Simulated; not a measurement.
**I(V) of Cr(100) / 3 layers LiH / Cr(100)**

How does Cr(100) / 3 layers LiH / Cr(100) conduct as the bias rises, and where does the voltage fall?

Method: plane-wave DFT, PBE+D3(BJ), PAW files; relaxation of a short slab with its lowest layers held; PAW set soft_1, in the first sound run; inputs show where later runs differ.

## (1) Set-up

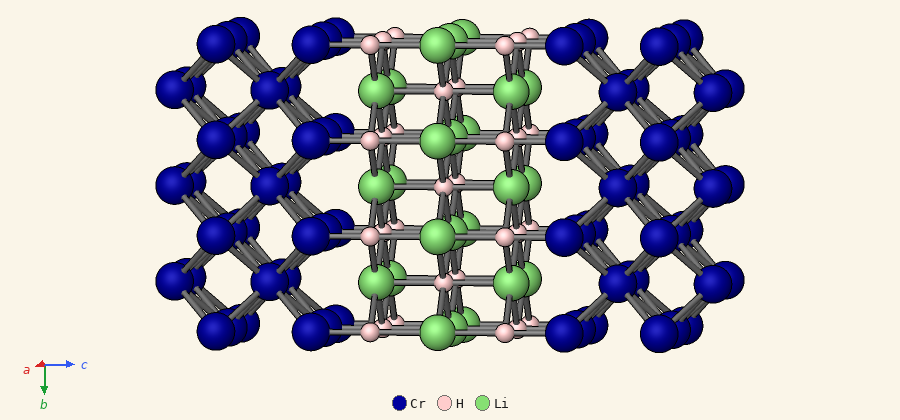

Start, viewed from the side, with the c axis across the page; chromium blue, hydrogen pink, lithium green. 2×3×1 cells are drawn. Some periodic images of atoms are drawn too.

The cell holds 14 atoms: 8 Cr, 3 H and 3 Li. Cell: a = 2.884 Å, b = 2.884 Å, c = 31.337 Å, α = 90.0°, β = 90.0°, γ = 90.0°. It derives from LiH and Cr. Vacuum lies along c.

## (2) Relaxing the junction's middle

The distances at the junction aren't known in advance. A short slab of four layers a side finds them cheaply; its lowest layers are held. D3(BJ) dispersion is added in case the barrier binds weakly; it also acts between the metal's atoms, where it tends to overbind.

n

input.yaml reads:

```yaml
crystal:
  lattice:
    - [2.8839, 0.0, 0.0]
    - [0.0, 2.8839, 0.0]
    - [0.0, 0.0, 31.3367852444]
  atoms:
    - { symbol: Cr, position: [0.5, 0.5, 0.1914682681] }
    - { symbol: Cr, position: [0.0, 0.0, 0.2374828797] }
    - { symbol: Cr, position: [0.5, 0.5, 0.2834974912] }
    - { symbol: Cr, position: [0.0, 0.0, 0.3295121028] }
    - { symbol: H, position: [0.0, 0.0, 0.3869131832] }
    - { symbol: Li, position: [0.5, 0.5, 0.3869131832] }
    - { symbol: H, position: [0.5, 0.5, 0.452132933] }
    - { symbol: Li, position: [0.0, 0.0, 0.452132933] }
    - { symbol: H, position: [0.0, 0.0, 0.5173526827] }
    - { symbol: Li, position: [0.5, 0.5, 0.5173526827] }
    - { symbol: Cr, position: [0.0, 0.0, 0.5747537632] }
    - { symbol: Cr, position: [0.5, 0.5, 0.6207683747] }
    - { symbol: Cr, position: [0.0, 0.0, 0.6667829862] }
    - { symbol: Cr, position: [0.5, 0.5, 0.7127975978] }
kpoints:
  mp_grid: { grid: [9, 9, 1] }
hamiltonian:
  xc: pbe
  dispersion: d3bj
  pseudopotentials: { kind: paw, paw: { folder: soft_1 } }
scf:
  occupations: { method: fermi_dirac, width: 0.1 }
relax:
  f_tol: 0.03
  max_steps: 80
  constraints: [{ sites: [0, 1] }]
output:
  write_potential: true
  write_density: true
  volumetric_format: npy
```

On the command line:

```console
> dft run input.yaml --threads 4 --pin off --max-ram 15360MiB --backend cpu --events-out ev --progress --plain --runs-dir out
```

Numbers of over 12 decimals in the logs are rounded to 6 here.

The log of the run:

```text
Warning: crystal.symmetry: narrowed to the stabiliser of the relax constraints — unitary ops 16 → 8; lowered at sites 0, 1, 12, 13 (the operations that carried what is held of a site onto what its image site leaves free; the constrained walk keeps no symmetry that its constraints do not admit)
Engine: dft, aarch64-unknown-linux-gnu
Pseudopotentials: kind: paw
Pseudopotential: Cr, paw, valence charge 14, recommended cutoff 420 eV (normal), soft_1/Cr.paw
Pseudopotential: H, paw, valence charge 1, recommended cutoff 420 eV (normal), soft_1/H.paw
Pseudopotential: Li, paw, valence charge 3, recommended cutoff 420 eV (normal), soft_1/Li.paw
Functional definition: PBE
  parameter kappa = 0.804
  parameter beta = 0.066725
  exchange = pbe_x(kappa = kappa, mu = beta*pi^2/3)
  correlation = pbe_c(beta = beta)
Crystal: 14 atoms, lattice volume = 260.624 Å³
Basis set: ecut = 420 eV, 5077 PW (Γ), exchange–correlation on 40×40×432 points (8 copies of the dense FFT grid, shifted against one another)
Bands: 76, of which v1, the nominal top of the filled ones, is band 62 counted from 1 (61 counted from 0)
Symmetry: 8 space group operations
k-points: 15 of 81
Non-local potential: Cr, projectors of the file, l = 0: 3, l = 1: 2, l = 2: 3, l = 3: 1
Non-local potential: H, projectors of the file, l = 0: 2, l = 1: 1
Non-local potential: Li, projectors of the file, l = 0: 3, l = 1: 2, l = 2: 1
PAW form: soft (Blöchl's): semilocal exchange-correlation on the pseudo side does not see the compensation charge
PAW one-centre angular grid: Cr, 590 points (default); XC on 64 Gauss nodes
PAW one-centre angular grid: H, 110 points (default); XC on 64 Gauss nodes
PAW one-centre angular grid: Li, 110 points (default); XC on 96 Gauss nodes
Initial density: superposition of atomic densities (neutral atoms: chi_scale 0, normalization atom)
Initial wavefunctions: pseudopotential atomic-orbital guess
Functional: x = pbe(κ = 0.804, μ = 0.219515), c = pbe(β = 0.066725)
SCF iter   1: F=—  HF=-27704.338312 eV  |F-HF|=—  |Δ(HF+E_count)|=         —  Δρ=1.89e-1  dr2=4.67e2  ethr=3.10e-3  ⟨swp⟩=10.3  Hψ=5538  notcnv=0
preconditioner: auto → LDOS  [metal: Δε(μ)=0.030 eV  Ē_g=4.513 eV  σ=0.100 eV  W_gap=0.07  n_scr=68 (ndim 8)  ℏωp=16.9 eV  f_vac=0.371  D(μ)=7.52/eV (n_scr^D=50)  β→1.0]
SCF iter   2: F=—  HF=-27758.334968 eV  |F-HF|=—  |Δ(HF+E_count)|=    5.40e1  Δρ=4.38e-1  dr2=1.97e3  ethr=3.10e-3  ⟨swp⟩=13.1  Hψ=7560  notcnv=1  defer=11  recentre
SCF iter   3: F=—  HF=-27687.874516 eV  |F-HF|=—  |Δ(HF+E_count)|=    7.05e1  Δρ=9.62e-2  dr2=5.61e1  ethr=3.10e-3  ⟨swp⟩=8.0  Hψ=4606  notcnv=0  defer=4
SCF iter   4: F=—  HF=-27684.025465 eV  |F-HF|=—  |Δ(HF+E_count)|=    3.85e0  Δρ=2.70e-2  dr2=4.35e0  ethr=3.10e-3  ⟨swp⟩=5.9  Hψ=2379  notcnv=0  defer=4
SCF iter   5: F=—  HF=-27683.720721 eV  |F-HF|=—  |Δ(HF+E_count)|=   3.05e-1  Δρ=1.77e-2  dr2=4.95e0  ethr=3.10e-3  ⟨swp⟩=3.5  Hψ=1621  notcnv=0  defer=1
SCF iter   6: F=—  HF=-27683.682304 eV  |F-HF|=—  |Δ(HF+E_count)|=   3.84e-2  Δρ=7.45e-3  dr2=1.55e-1  ethr=3.10e-3  ⟨swp⟩=3.9  Hψ=1534  notcnv=0
SCF iter   7: F=—  HF=-27683.668912 eV  |F-HF|=—  |Δ(HF+E_count)|=   1.34e-2  Δρ=3.75e-3  dr2=1.94e-1  ethr=1.25e-4  ⟨swp⟩=3.9  Hψ=2547  notcnv=0  defer=2
SCF iter   8: F=—  HF=-27683.671424 eV  |F-HF|=—  |Δ(HF+E_count)|=   2.51e-3  Δρ=1.50e-3  dr2=1.33e-2  ethr=1.25e-4  ⟨swp⟩=1.5  Hψ=1182  notcnv=0
SCF iter   9: F=—  HF=-27683.673393 eV  |F-HF|=—  |Δ(HF+E_count)|=   1.97e-3  Δρ=9.37e-4  dr2=2.97e-3  ethr=1.07e-5  ⟨swp⟩=1.9  Hψ=1365  notcnv=0
SCF iter  10: F=—  HF=-27683.673887 eV  |F-HF|=—  |Δ(HF+E_count)|=   4.95e-4  Δρ=3.45e-4  dr2=3.84e-4  ethr=2.39e-6  ⟨swp⟩=2.0  Hψ=1509  notcnv=0
SCF iter  11: F=—  HF=-27683.674033 eV  |F-HF|=—  |Δ(HF+E_count)|=   1.46e-4  Δρ=1.29e-4  dr2=6.30e-5  ethr=3.10e-7  ⟨swp⟩=2.6  Hψ=1599  notcnv=0
SCF iter  12: F=-27683.674043 eV  HF=-27683.674057 eV  |F-HF|=1.38e-5  |Δ(HF+E_count)|=   2.41e-5  Δρ=7.59e-5  dr2=1.80e-5  ethr=1.81e-8  ⟨swp⟩=16.5  Hψ=11942  notcnv=0
SCF 1 converged in 12 iterations: F = -27683.674043 eV  dr2 = 1.80e-5
  greatest PAW one-centre occupation: 1.000 electrons in one spin orbital (limit 2), on the Cr atom at site 1 (counted from 0), in its partial waves of l = 0
relax step   1: F+E_penalty+E_count = -27683.67404291 eV  Δ(F+E_penalty+E_count) = +0.000e0 eV  max|allowed force component| = 1.565e0 eV/Å  Δτ_max = 0.0000 Å  (12 SCF iters, dr2 threshold 2.25e-5 eV, accepted)
Initial density: handed on by an earlier stage of this run
Initial wavefunctions: those handed on with the density
SCF iter   1: F=—  HF=-27684.374880 eV  |F-HF|=—  |Δ(HF+E_count)|=         —  Δρ=4.10e-2  dr2=1.80e1  ethr=3.10e-3  ⟨swp⟩=6.6  Hψ=3144  notcnv=0
preconditioner: auto → LDOS  [metal: Δε(μ)=0.019 eV  Ē_g=3.294 eV  σ=0.100 eV  W_gap=0.05  n_scr=68 (ndim 8)  ℏωp=16.9 eV  f_vac=0.384  D(μ)=15.44/eV (n_scr^D=176)  β→1.0]
SCF iter   2: F=—  HF=-27684.140708 eV  |F-HF|=—  |Δ(HF+E_count)|=   2.34e-1  Δρ=1.86e-2  dr2=1.23e0  ethr=3.10e-3  ⟨swp⟩=2.1  Hψ=1491  notcnv=0
SCF iter   3: F=—  HF=-27684.101733 eV  |F-HF|=—  |Δ(HF+E_count)|=   3.90e-2  Δρ=1.14e-2  dr2=5.45e-1  ethr=9.88e-4  ⟨swp⟩=3.8  Hψ=1954  notcnv=0
SCF iter   4: F=—  HF=-27684.083427 eV  |F-HF|=—  |Δ(HF+E_count)|=   1.83e-2  Δρ=1.53e-3  dr2=6.26e-3  ethr=4.39e-4  ⟨swp⟩=2.3  Hψ=1431  notcnv=0
SCF iter   5: F=—  HF=-27684.082805 eV  |F-HF|=—  |Δ(HF+E_count)|=   6.22e-4  Δρ=5.20e-4  dr2=2.73e-3  ethr=5.05e-6  ⟨swp⟩=2.7  Hψ=1906  notcnv=0
SCF iter   6: F=—  HF=-27684.082899 eV  |F-HF|=—  |Δ(HF+E_count)|=   9.36e-5  Δρ=3.19e-4  dr2=3.48e-4  ethr=2.20e-6  ⟨swp⟩=1.8  Hψ=1284  notcnv=0
SCF iter   7: F=—  HF=-27684.082927 eV  |F-HF|=—  |Δ(HF+E_count)|=   2.85e-5  Δρ=1.92e-4  dr2=1.54e-4  ethr=2.81e-7  ⟨swp⟩=2.0  Hψ=1544  notcnv=0
SCF iter   8: F=-27684.082913 eV  HF=-27684.082942 eV  |F-HF|=2.85e-5  |Δ(HF+E_count)|=   1.50e-5  Δρ=8.25e-5  dr2=3.56e-5  ethr=8.06e-8  ⟨swp⟩=11.9  Hψ=9645  notcnv=0
SCF 2 converged in 8 iterations: F = -27684.082913 eV  dr2 = 3.56e-5
  greatest PAW one-centre occupation: 1.000 electrons in one spin orbital (limit 2), on the Cr atom at site 12 (counted from 0), in its partial waves of l = 0
relax step   2: F+E_penalty+E_count = -27684.08291347 eV  Δ(F+E_penalty+E_count) = -4.089e-1 eV  max|allowed force component| = 1.314e0 eV/Å  Δτ_max = 0.1911 Å  (8 SCF iters, dr2 threshold 1.00e-4 eV, accepted)
SCF iter   1: F=—  HF=-27684.635590 eV  |F-HF|=—  |Δ(HF+E_count)|=         —  Δρ=4.20e-2  dr2=1.80e1  ethr=3.10e-3  ⟨swp⟩=5.2  Hψ=2834  notcnv=0
[...]
SCF 3 converged in 8 iterations: F = -27684.351597 eV  dr2 = 2.20e-5
  greatest PAW one-centre occupation: 1.000 electrons in one spin orbital (limit 2), on the Cr atom at site 2 (counted from 0), in its partial waves of l = 0
relax step   3: F+E_penalty+E_count = -27684.35159695 eV  Δ(F+E_penalty+E_count) = -2.687e-1 eV  max|allowed force component| = 4.916e-1 eV/Å  Δτ_max = 0.1939 Å  (8 SCF iters, dr2 threshold 1.00e-4 eV, accepted)
[...]
relax step   4: F+E_penalty+E_count = -27684.42345091 eV  Δ(F+E_penalty+E_count) = -7.185e-2 eV  max|allowed force component| = 1.251e-1 eV/Å  Δτ_max = 0.1948 Å  (10 SCF iters, dr2 threshold 3.38e-5 eV, accepted)
[...]
relax step   5: F+E_penalty+E_count = -27684.46820403 eV  Δ(F+E_penalty+E_count) = -4.475e-2 eV  max|allowed force component| = 1.326e-1 eV/Å  Δτ_max = 0.1947 Å  (12 SCF iters, dr2 threshold 1.01e-6 eV, accepted)
[...]
relax step   6: F+E_penalty+E_count = -27684.48922389 eV  Δ(F+E_penalty+E_count) = -2.102e-2 eV  max|allowed force component| = 1.801e-1 eV/Å  Δτ_max = 0.1949 Å  (12 SCF iters, dr2 threshold 1.14e-6 eV, accepted)
[...]
relax step   7: F+E_penalty+E_count = -27684.49717306 eV  Δ(F+E_penalty+E_count) = -7.949e-3 eV  max|allowed force component| = 9.694e-2 eV/Å  Δτ_max = 0.1391 Å  (9 SCF iters, dr2 threshold 3.24e-5 eV, accepted)
[...]
relax step   8: F+E_penalty+E_count = -27684.48707162 eV  Δ(F+E_penalty+E_count) = +1.010e-2 eV  max|allowed force component| = 3.258e-1 eV/Å  Δτ_max = 0.0585 Å  (8 SCF iters, dr2 threshold 2.72e-6 eV, rejected (line search))
iter 1 solved again at ethr=7.57e-4 eV; its pass at ethr=3.10e-3 eV (dr2=9.38e-1 eV) is discarded
SCF iter   1: F=—  HF=-27684.521849 eV  |F-HF|=—  |Δ(HF+E_count)|=         —  Δρ=1.07e-2  dr2=9.45e-1  ethr=7.57e-4  ⟨swp⟩=1.1  Hψ=3167  notcnv=0
preconditioner: auto → LDOS  [metal: Δε(μ)=0.006 eV  Ē_g=3.431 eV  σ=0.100 eV  W_gap=0.02  n_scr=68 (ndim 8)  ℏωp=16.9 eV  f_vac=0.411  D(μ)=14.40/eV (n_scr^D=150)  β→1.0]
SCF iter   2: F=—  HF=-27684.505812 eV  |F-HF|=—  |Δ(HF+E_count)|=   1.60e-2  Δρ=7.52e-3  dr2=2.65e-1  ethr=7.57e-4  ⟨swp⟩=2.3  Hψ=1531  notcnv=0
SCF iter   3: F=—  HF=-27684.499391 eV  |F-HF|=—  |Δ(HF+E_count)|=   6.42e-3  Δρ=2.36e-3  dr2=2.47e-2  ethr=2.14e-4  ⟨swp⟩=2.1  Hψ=1513  notcnv=0
SCF iter   4: F=—  HF=-27684.498701 eV  |F-HF|=—  |Δ(HF+E_count)|=   6.91e-4  Δρ=4.45e-4  dr2=8.34e-4  ethr=1.99e-5  ⟨swp⟩=1.9  Hψ=1321  notcnv=0
SCF iter   5: F=—  HF=-27684.498687 eV  |F-HF|=—  |Δ(HF+E_count)|=   1.36e-5  Δρ=1.39e-4  dr2=1.36e-4  ethr=6.72e-7  ⟨swp⟩=2.3  Hψ=1541  notcnv=0
SCF iter   6: F=—  HF=-27684.498672 eV  |F-HF|=—  |Δ(HF+E_count)|=   1.48e-5  Δρ=6.05e-5  dr2=1.97e-5  ethr=1.10e-7  ⟨swp⟩=2.0  Hψ=1541  notcnv=0
SCF iter   7: F=—  HF=-27684.498910 eV  |F-HF|=—  |Δ(HF+E_count)|=   2.38e-4  Δρ=2.68e-5  dr2=2.46e-6  ethr=1.59e-8  ⟨swp⟩=2.2  Hψ=1969  notcnv=0
SCF iter   8: F=—  HF=-27684.498910 eV  |F-HF|=—  |Δ(HF+E_count)|=   9.54e-8  Δρ=9.50e-6  dr2=5.50e-7  ethr=1.99e-9  ⟨swp⟩=2.7  Hψ=1640  notcnv=0
SCF iter   9: F=—  HF=-27684.498910 eV  |F-HF|=—  |Δ(HF+E_count)|=   2.72e-7  Δρ=6.37e-6  dr2=2.34e-7  ethr=4.44e-10  ⟨swp⟩=2.1  Hψ=1579  notcnv=0
SCF iter  10: F=-27684.498910 eV  HF=-27684.498911 eV  |F-HF|=1.88e-8  |Δ(HF+E_count)|=   2.95e-8  Δρ=1.44e-6  dr2=2.17e-8  ethr=8.06e-11  ⟨swp⟩=10.1  Hψ=7163  notcnv=0
SCF 9 converged in 10 iterations: F = -27684.498910 eV  dr2 = 2.17e-8
relax step   9: F+E_penalty+E_count = -27684.49891049 eV  Δ(F+E_penalty+E_count) = -1.737e-3 eV  max|allowed force component| = 3.206e-3 eV/Å  Δτ_max = 0.0285 Å  (10 SCF iters, accepted)
NSCF: frozen V_eff on 15 k-points
the band table was solved once a step of the walk had ended and its energy, with any forces and stress, was formed, with the checks that follow a solve (5004 applications of the Hamiltonian). They found nothing against the state; the energy, forces and stress were not computed again (output.eigenvalues in the input reference)
WARN: The output density's exchange-correlation potential varies sharply where the density is thin. Do not read a vacuum level from v_tot or v_xc, or from such a field of the output density. On a cell that repeats whose density bears no net charge and no dipole along the vacuum's axis use v_es (v_loc + v_h of the components); under efield.dipole_correction with no amplitude use v_es + v_field, which holds any externa [...]
SCF converged after 10 iterations
Free energy (F): -27684.498910 eV
Harris-Foulkes:  -27684.498911 eV  (|F-HF|=1.88e-8)
Internal energy: -27684.036083 eV  (E = F + TS)
E sigma→0 (E₀):  -27684.267497 eV
Entropy (-TS):   -0.462827 eV (-33.059 meV/atom)
Fermi energy:    5.524686 eV
--- Per-component energies (eV) ---
  E_band       = -2904.682026
  E_kinetic    = 2517.082726
  E_local      = -157257.328831  (includes V_loc(G=0)·N_el)
  E_nonlocal   = 287.329203
  E_hartree    = 77510.430535
  E_xc         = -979.963982
  E_vxc        = -1248.191455  (∫ρ·V_xc dr)
  E_paw        = -9829.249428  (= ΣΔE_a)
  E_vpaw       = -2224.474645  (= ΣTr[D̂ρ^β])
  E_aug_tail   = 0.003904  (compensation charges beyond the density's cutoff)
  E_ewald      = 60071.726435
  E_disp       = -4.066644  (pairwise vdW)
  E_smearing   = -0.462827  (= −TS)
  E_closure    = -0.000000  (closes the sum)
  Σ components = -27684.498910   (vs F -27684.498910, Δ=0.00e0)
--- Forces (eV/Å), atoms counted from 1 ---
  atom   1  Cr     0.00000000     0.00000000     1.81963443
  atom   2  Cr    -0.00000000     0.00000000    -1.83232806
  atom   3  Cr     0.00000000    -0.00000000     0.00061527
  atom   4  Cr    -0.00000000     0.00000000    -0.00016276
  atom   5  H     -0.00000000    -0.00000000    -0.00041338
  atom   6  Li     0.00000000     0.00000000     0.00091317
  atom   7  H      0.00000000     0.00000000     0.00224745
  atom   8  Li    -0.00000000     0.00000000    -0.00140831
  atom   9  H      0.00000000    -0.00000000     0.00069655
  atom  10  Li     0.00000000     0.00000000     0.00268407
  atom  11  Cr     0.00000000     0.00000000     0.00082066
  atom  12  Cr     0.00000000     0.00000000     0.00175243
  atom  13  Cr     0.00000000     0.00000000     0.00320576
  atom  14  Cr     0.00000000     0.00000000     0.00177425
  max |Σ_I F_I| component: 3.15e-5 eV/Å
--- Band table (eV; the first three rows and the last of 15) ---
  k-point 0: bands = [... 58 lower, 5.3572, 5.3653, 5.3653, 5.4228, 5.4228, 5.4248, 5.9132, 5.9410, ... 10 higher]
  k-point 1: bands = [... 58 lower, 5.3254, 5.4024, 5.4554, 5.5032, 5.5845, 5.6257, 5.6880, 5.8839, ... 10 higher]
  k-point 2: bands = [... 58 lower, 5.0626, 5.3489, 5.3528, 5.4247, 5.4988, 5.5997, 6.0259, 6.2568, ... 10 higher]
  k-point 14: bands = [... 58 lower, 5.5900, 5.6319, 5.8562, 5.8639, 6.3728, 6.5698, 6.5916, 6.6951, ... 10 higher]
--- Relaxed structure (9 steps of the walk, 8 accepted, 0 SCFs on fresh bases) ---
  F+E_penalty+E_count = -27684.49891049 eV   max|allowed force component| = 3.206e-3 eV/Å
  atoms:
    - { symbol: Cr, position: [0.5, 0.5, 0.191468] }
    - { symbol: Cr, position: [0.0, 0.0, 0.237483] }
    - { symbol: Cr, position: [0.5, 0.5, 0.284571] }
    - { symbol: Cr, position: [-1.3445780341551117e-17, 0.0, 0.323143] }
    - { symbol: H, position: [-1.5321287162721874e-17, 0.0, 0.379656] }
    - { symbol: Li, position: [0.5, 0.5, 0.379455] }
    - { symbol: H, position: [0.5, 0.5, 0.439624] }
    - { symbol: Li, position: [-2.6262684535074584e-17, 0.0, 0.439693] }
    - { symbol: H, position: [-3.7205225518862107e-17, 0, 0.499730] }
    - { symbol: Li, position: [0.5, 0.5, 0.499757] }
    - { symbol: Cr, position: [-3.8887500965797866e-17, 0.0, 0.556334] }
    - { symbol: Cr, position: [0.5, 0.5, 0.592123] }
    - { symbol: Cr, position: [-4.892747991681094e-17, 0.0, 0.643607] }
    - { symbol: Cr, position: [0.5, 0.5, 0.679475] }
```

The job ended after 1.7 min (4 threads of Arm Neoverse V1, shared host; peak memory 0.83 GiB; 6.7 min of CPU time).

This run has no spin polarisation, although Cr can carry a moment.

The steps of the relaxation:

```
step  energy less that of the first step (eV)  largest force component (eV/Å)
   1                                   0.0000                          1.5652
   2                                  -0.4089                          1.3141
   3                                  -0.6776                          0.4916
   4                                  -0.7494                          0.1251
   5                                  -0.7942                          0.1326
   6                                  -0.8152                          0.1801
   7                                  -0.8231                          0.0969
   8                                  -0.8130                          0.3258
   9                                  -0.8249                          0.0032
```

Relaxation step 8 was tried and not accepted.

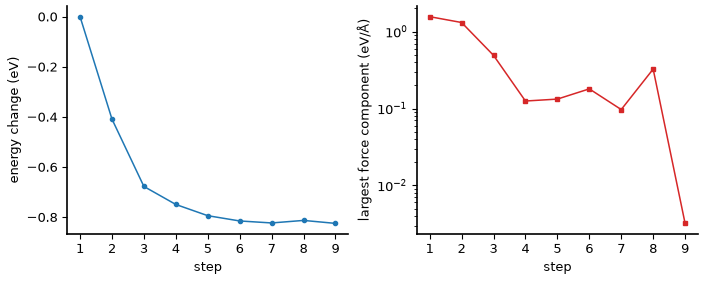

Energy and largest force along the relaxation.

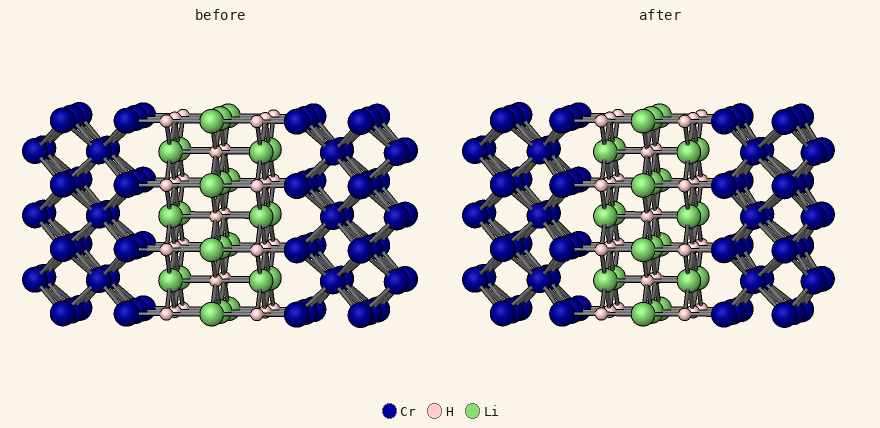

The structure before and after the relaxation, drawn at the same scale.

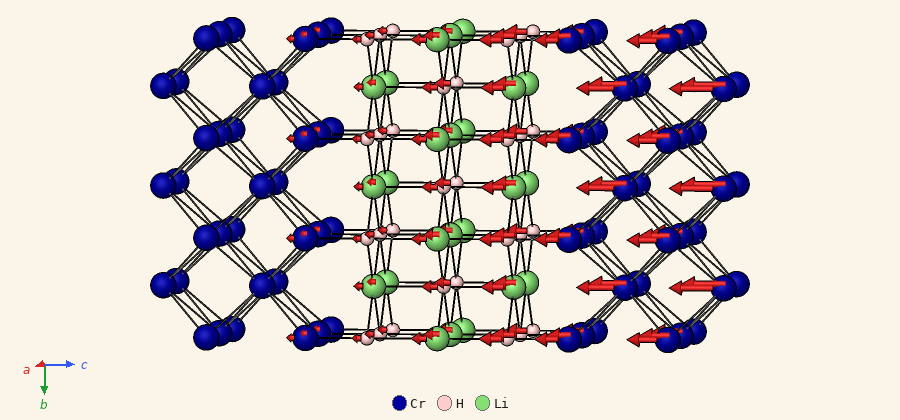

Displacements in the relaxation, exaggerated; the longest in the cell stands for 1.04 Å. 2×3×1 cells are drawn. Some periodic images of atoms are drawn too.

The atoms that moved most (Å):

```
atom     dx     dy      dz  length
Cr14  0.000  0.000  -1.044   1.044
Cr12  0.000  0.000  -0.898   0.898
Cr13  0.000  0.000  -0.726   0.726
Cr11  0.000  0.000  -0.577   0.577
  H9  0.000  0.000  -0.552   0.552
Li10  0.000  0.000  -0.551   0.551
  H7  0.000  0.000  -0.392   0.392
 Li8  0.000  0.000  -0.390   0.390
```

Numbers from this step:

| Item | Value |
| --- | --- |
| free energy | -27684.4989 eV |
| energy at zero smearing | -27684.2675 eV |
| Fermi energy | 5.525 eV |

One spacing between layers goes from 1.44 Å at the start to 1.12 Å. The largest force component on a free atom ends at 0.0032 eV/Å, under the tolerance of 0.03, after 9 steps.

(Continued in part 2 of 2.)

[Logs are printed without paths, hosts, clocks, repeated set-up lines and the standing remarks that a program may print on its own settings, such as how far it seeks lower states.]

[Hosts, paths, dates, database ids (printed as entryN), source tags and the programs' standing remarks are cut or masked in the printed files.]
